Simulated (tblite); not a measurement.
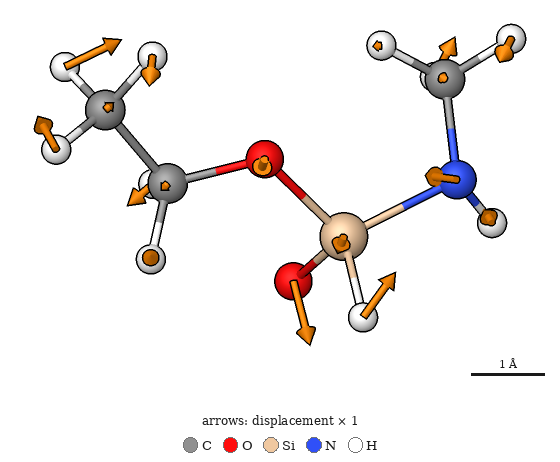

A relaxation of C3H10NO2Si (multiplicity 2). The starting structure is drawn; orange arrows show the displacements, at their true length. The two geometries are superimposed by the best rigid fit.

Style: ball-and-stick. Shown at a tilt.

These are results of GFN2-xTB geometry optimisation, gas phase in tblite 0.8.0, not measurements. 

What happened in the run?

Answer. The atom that moves furthest after the best rigid fit is an O atom (1.01 Å). By element the largest moves are O 1.01 Å, H 0.88 Å, N 0.76 Å, Si 0.37 Å, C 0.17 Å. Some distances before and after: O–Si 1.713 → 1.523 Å, O–Si 1.705 → 1.638 Å, H–N 1.046 → 1.008 Å, C–H 1.124 → 1.088 Å. Among the angles between lasting bonds that change: Si–N–C 112.2° → 127.3°, O–Si–O 110.1° → 125.2°, N–Si–H 107.8° → 93.4°. Among other motions, groups turn about C–C by about 55°. Over 101 geometry steps the energy falls by 29.5 kcal/mol.

Cost: the GFN2-xTB geometry optimisation behind this (17 atoms in its input) took 0.61 s (wall time) on one thread of AMD EPYC 9R45, with a peak memory of 0.18 GiB. The host was shared with other jobs, which can slow a run.
